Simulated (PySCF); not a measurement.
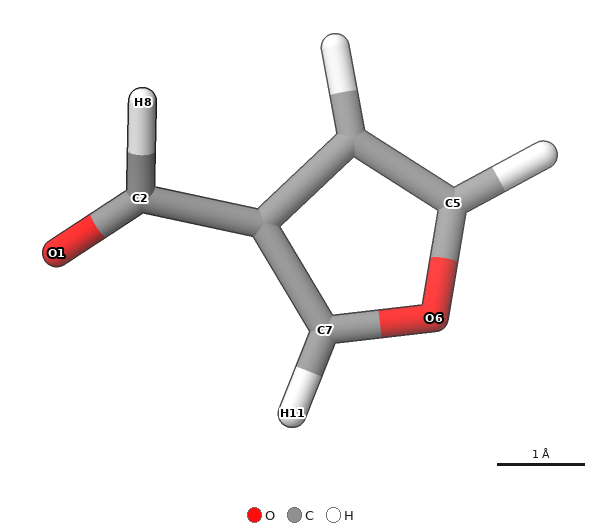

Fig. 1: The input geometry (stick view, seen on its broad side; atoms are numbered from 1 in the order of the input).

## Excited-state calculation of C5H4O2

- system: C5H4O2 (3-furaldehyde), SMILES O=Cc1ccoc1
- method: TDA CAM-B3LYP/def2-SVPD, vertical, gas phase, core orbitals frozen in the response (PySCF 2.14.0)

The geometry comes from this level: GFN2-xTB, MD frame at 7600.5 fs, 600 K.

The input
```
{"job": {"kind": "uv", "xc": "CAM-B3LYP", "basis": "def2-SVPD", "nstates": 4, "ntriplets": 0, "tda": true}, "charge": 0, "multiplicity": 1}
O      1.056778     2.462282    -0.976142
C      1.527684     1.828765    -1.847392
C      1.626726     0.373785    -2.013552
C      1.800584    -0.301979    -3.275062
C      1.980545    -1.643211    -2.931526
O      2.132336    -1.798825    -1.586948
C      1.816201    -0.682480    -1.066651
H      1.993867     2.273409    -2.866528
H      1.676934     0.188072    -4.230189
H      2.234832    -2.427554    -3.781828
H      1.730556    -0.628747    -0.033195
```

The first line tells a small driver script what to run in PySCF; the rest is the geometry in Å.

Launch command:
```bash
OMP_NUM_THREADS=1 python <driver script> task.json out
```

Output
```
coarse grid: 10088 points
cycle   1  E = -342.6924070539  dE =  1.577e+00  |g| = 8.307e-01  |ddm| = 5.578e+00
cycle   2  E = -342.4698726590  dE =  2.225e-01  |g| = 1.403e+00  |ddm| = 3.025e+00
cycle   3  E = -342.8399007728  dE = -3.700e-01  |g| = 1.111e-01  |ddm| = 2.069e+00
cycle   4  E = -342.8416745382  dE = -1.774e-03  |g| = 7.021e-02  |ddm| = 2.365e-01
cycle   5  E = -342.8428147530  dE = -1.140e-03  |g| = 1.178e-02  |ddm| = 1.050e-01
cycle   6  E = -342.8428508991  dE = -3.615e-05  |g| = 6.935e-03  |ddm| = 3.840e-02
cycle   7  E = -342.8428626854  dE = -1.179e-05  |g| = 2.026e-03  |ddm| = 1.074e-02
cycle   8  E = -342.8428642869  dE = -1.602e-06  |g| = 8.371e-04  |ddm| = 7.580e-03
final grid: 99944 points
cycle   9  E = -342.9195065137  dE = -2.736e-05  |g| = 3.081e-03  |ddm| = 7.399e-02
cycle  10  E = -342.9195057024  dE =  8.113e-07  |g| = 3.933e-03  |ddm| = 1.074e-02
cycle  11  E = -342.9195087130  dE = -3.011e-06  |g| = 6.189e-04  |ddm| = 4.895e-03
cycle  12  E = -342.9195087858  dE = -7.275e-08  |g| = 2.063e-04  |ddm| = 1.079e-03
cycle  13  E = -342.9195087969  dE = -1.110e-08  |g| = 6.160e-05  |ddm| = 4.876e-04
cycle  14  E = -342.9195087979  dE = -9.854e-10  |g| = 1.540e-05  |ddm| = 1.153e-04
```

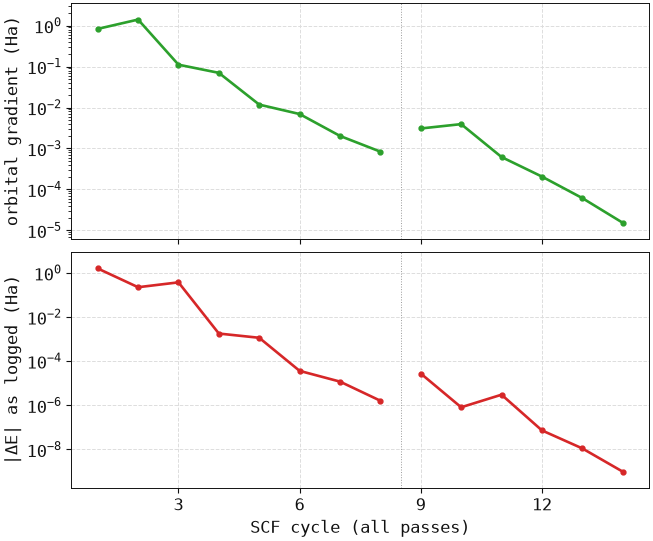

Fig. 2: Convergence of the self-consistent field: orbital gradient and size of the energy change against the SCF cycle. The dotted line marks the change from a coarse to the final integration grid. The first 8 cycles use a coarse grid, the final grid takes over at cycle 9, and the field converges after 14 cycles in all.

```
converged SCF energy = -342.9195087979

Static polarisability (au): isotropic 65.013, principal 40.954 67.235 86.848

Singlet excitations
state   eV       nm        f      main configurations
  1   4.2489    291.8   0.00136   H-1->L 0.89
  2   5.3479    231.8   0.11496   H->L 0.91
  3   6.2226    199.2   0.04803   H->L+1 0.64, H-2->L 0.27
  4   6.6857    185.4   0.20910   H->L+2 0.42, H-2->L 0.35, H->L+1 0.08
```

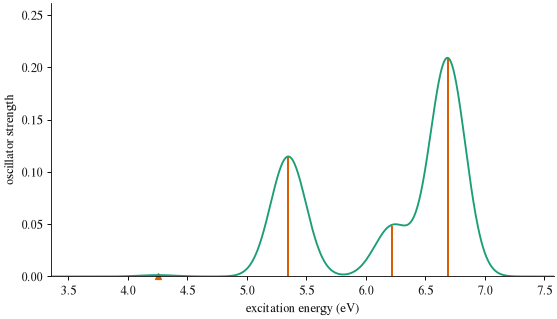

Fig. 3: Computed excitations as sticks (degenerate states added up, dark ones marked on the axis), with a Gaussian envelope of 0.35 eV full width at half maximum, scaled to the tallest. Of the 4 states the lowest lies at 4.25 eV (f = 0.001); the strongest line is at 6.69 eV, or 185 nm (f = 0.209).

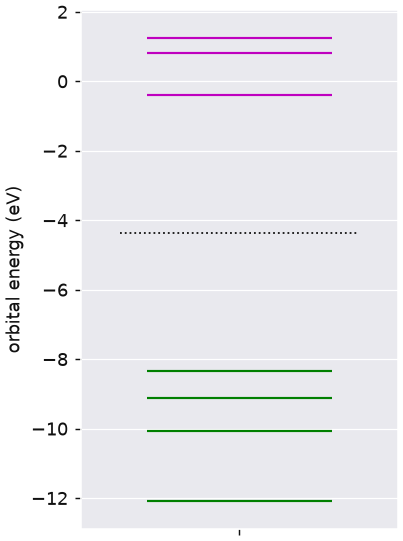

Fig. 4: Orbital energies near the frontier; the dotted line parts filled from empty levels, and levels within 0.02 eV of each other stand side by side. Highest filled −8.35 eV, lowest empty −0.39 eV, 7.96 eV apart.

Results in brief

```csv
quantity,value
outcome,converged
total energy,−342.919509 hartree
HOMO,−8.35 eV
LUMO,−0.39 eV
dipole moment,3.18 D
mean polarisability,65.01 a.u.
lowest excitation,4.25 eV
hardware,"1 CPU thread, shared host"
wall time,18 s
peak memory,0.8 GiB
```

Hardware used: one thread of Arm Neoverse V1. The machine was shared with other jobs.
